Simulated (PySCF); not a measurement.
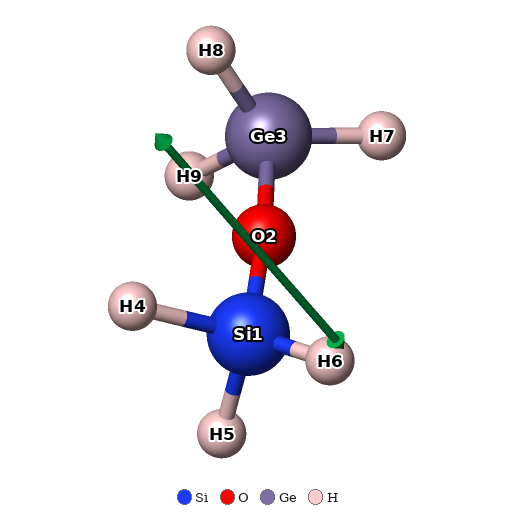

The double arrow shows the direction of the transition dipole to excited singlet state 3 (its length means nothing). Geometry: a frame of a GFN2-xTB molecular-dynamics simulation, not a minimum. Level of theory: TDDFT PBE0/def2-SVPD, vertical, gas phase, core orbitals frozen in the response (PySCF 2.14.0).

### Give its energy, strength and character.

7.23 eV (172 nm), oscillator strength 0.060, mainly HOMO → LUMO+1 (weight 0.90); transition dipole 1.48 D.

Run time: the TDDFT PBE0/def2-SVPD run behind this (9 atoms in its input) needed 20 s of wall time on one thread (processor not recorded).
